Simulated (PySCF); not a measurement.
**Geometry relaxation of CH$_{5}$ClSSi**

The run: geometry relaxation of CH$_{5}$ClSSi, SMILES CS[SiH2]Cl. Method and program: PBE0-D3(BJ)/def2-SVP geometry optimisation, gas phase (PySCF 2.14.0).

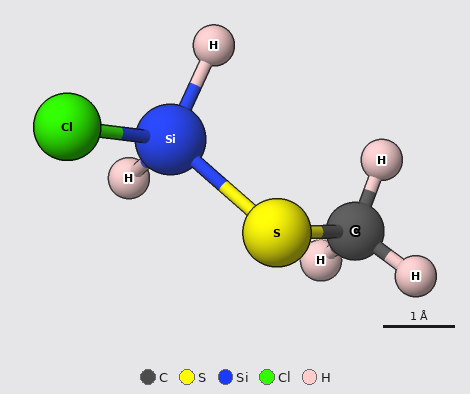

**Figure 1.** The structure as given in the input (ball-and-stick view, seen at a tilt).

### The input
```
{"job": {"xc": "PBE0", "basis": "def2-SVP", "d3": "d3bj", "grid": 1, "shake": 0.01, "kind": "geom"}, "charge": 0, "multiplicity": 1}
C     -1.550690    -0.022970    -0.152280
S     -0.171320     0.811910    -0.983910
Si     1.429820    -0.016040     0.146530
Cl     3.191540     0.727040    -0.577520
H     -1.496870    -1.079150    -0.289480
H     -1.587010     0.272330     0.893110
H     -2.459930     0.365920    -0.641570
H      1.435500    -1.457880     0.004610
H      1.266760     0.381700     1.566790
```

The first line tells a small driver script what to run in PySCF; the rest is the geometry in Å.

Machine: 1 CPU thread, shared host.

Command:
```bash
OMP_NUM_THREADS=1 python <driver script> task.json out
```

### The program's output
```
step   0  E = -1188.21657724  max force = 0.025845
step   1  E = -1188.21872821  max force = 0.005592
step   2  E = -1188.21882881  max force = 0.001305
step   3  E = -1188.21883578  max force = 0.000286
optimisation converged
```

### Trajectory as extended XYZ (Å, eV, eV/Å), 4 frames, from step=0 to step=3
```
9
Properties=species:S:1:pos:R:3:forces:R:3 step=0 energy=-32333.01996
C    -1.5507   -0.0230   -0.1523   -0.2220   1.3290  -0.3476
S    -0.1713    0.8119   -0.9839    0.2016   0.2577  -0.3602
Si    1.4298   -0.0160    0.1465   -0.3881   0.6474   0.0704
Cl    3.1915    0.7270   -0.5775    0.2371   0.1309  -0.1083
H    -1.4969   -1.0792   -0.2895   -0.0214  -1.2005   0.0064
H    -1.5870    0.2723    0.8931   -0.0666  -0.1164   0.4740
H    -2.4599    0.3659   -0.6416    0.1016  -0.1504   0.0695
H     1.4355   -1.4579    0.0046    0.0644  -0.8452   0.0168
H     1.2668    0.3817    1.5668    0.0935  -0.0526   0.1790
9
Properties=species:S:1:pos:R:3:forces:R:3 step=1 energy=-32333.07849
C    -1.4767    0.1750   -0.2897   -0.0073  -0.2876  -0.0131
S    -0.0693    0.9870   -1.1132    0.0315   0.0059   0.0307
Si    1.4804    0.1067    0.0511    0.1852  -0.0504  -0.0023
Cl    3.2634    0.8653   -0.6633   -0.0473  -0.0209   0.0148
H    -1.4441   -0.9234   -0.4175   -0.0069   0.2143   0.0319
H    -1.5259    0.4244    0.7797    0.0020   0.0166   0.0115
H    -2.3827    0.5517   -0.7784   -0.0557   0.0301  -0.0217
H     1.5129   -1.3814   -0.0799   -0.0472   0.0481  -0.0374
H     1.3676    0.4448    1.4995   -0.0543   0.0439  -0.0144
9
Properties=species:S:1:pos:R:3:forces:R:3 step=2 energy=-32333.08123
C    -1.4775    0.1724   -0.2883   -0.0138  -0.0465  -0.0014
S    -0.0646    0.9860   -1.1070   -0.0286   0.0141  -0.0051
Si    1.4891    0.1051    0.0511    0.0671  -0.0126   0.0076
Cl    3.2716    0.8599   -0.6634   -0.0338  -0.0199   0.0159
H    -1.4465   -0.9202   -0.4150    0.0077   0.0246   0.0016
H    -1.5284    0.4227    0.7813    0.0025   0.0106  -0.0008
H    -2.3837    0.5524   -0.7787    0.0113   0.0105  -0.0001
H     1.5044   -1.3800   -0.0880   -0.0061   0.0056  -0.0118
H     1.3612    0.4519    1.4962   -0.0063   0.0135  -0.0059
9
Properties=species:S:1:pos:R:3:forces:R:3 step=3 energy=-32333.08142
C    -1.4768    0.1725   -0.2872   -0.0039   0.0065   0.0034
S    -0.0649    0.9888   -1.1048   -0.0079   0.0101  -0.0066
Si    1.4898    0.1037    0.0510    0.0147   0.0014  -0.0003
Cl    3.2728    0.8525   -0.6632   -0.0073  -0.0089   0.0071
H    -1.4437   -0.9188   -0.4146    0.0015  -0.0108  -0.0009
H    -1.5279    0.4239    0.7821   -0.0011   0.0026  -0.0014
H    -2.3820    0.5538   -0.7784    0.0030   0.0008   0.0014
H     1.4981   -1.3806   -0.0915   -0.0014  -0.0029  -0.0016
H     1.3601    0.4543    1.4949    0.0025   0.0011  -0.0010
```

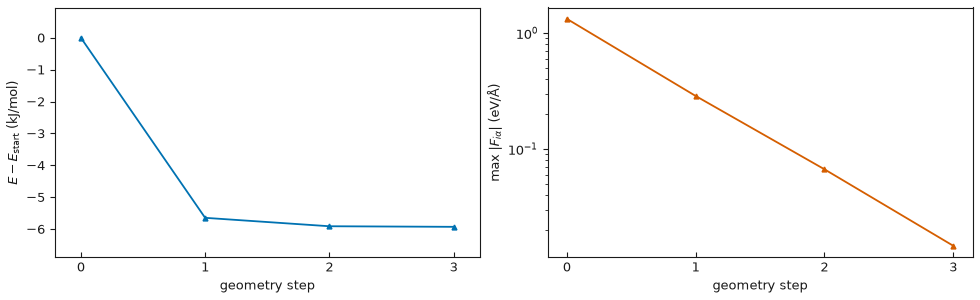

**Figure 2.** Progress of the relaxation, step by step (steps are counted from 0).

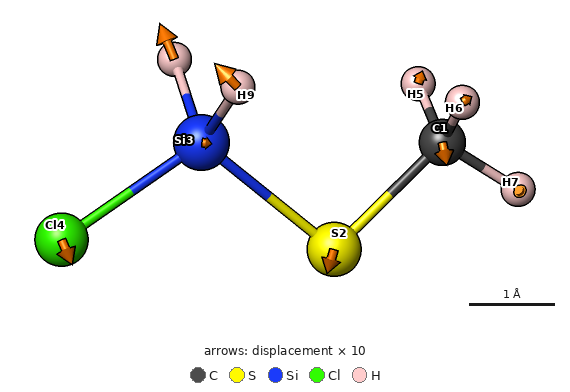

**Figure 3.** The starting structure with the displacements as orange arrows, magnified 10 times (ball-and-stick view, seen at a tilt). The two geometries are laid on each other by the best rigid fit. The energy falls by 5.93 kJ/mol in 3 geometry steps. Largest force component: 1.3 eV/Å at the start, 0.015 eV/Å at the end. H8 moves most after the best rigid fit: 0.048 Å. Largest moves by element: H 0.048 Å, Cl 0.034 Å, S 0.031 Å, C 0.030 Å, Si 0.013 Å. Among the contacts that change: Si3–H8 1.449 → 1.491 Å, C1–H5 1.066 → 1.099 Å, Si3–Cl4 2.045 → 2.062 Å, C1–H6 1.087 → 1.100 Å. Among the angles that change: H5–C1–H6 113.2° → 109.9°, S2–Si3–H9 108.8° → 111.4°, H8–Si3–H9 111.2° → 109.1°. (Atoms are counted from 1 in the order of the input.)

### Summary

| quantity | value |
| --- | --- |
| outcome | converged |
| total energy | −1188.218836 hartree |
| dipole moment | 2.68 D |
| point group | Cs |
| wall time | 12 s |
| peak memory | 0.38 GiB |

Hardware: one thread of Arm Neoverse V1. The machine was shared with other jobs.
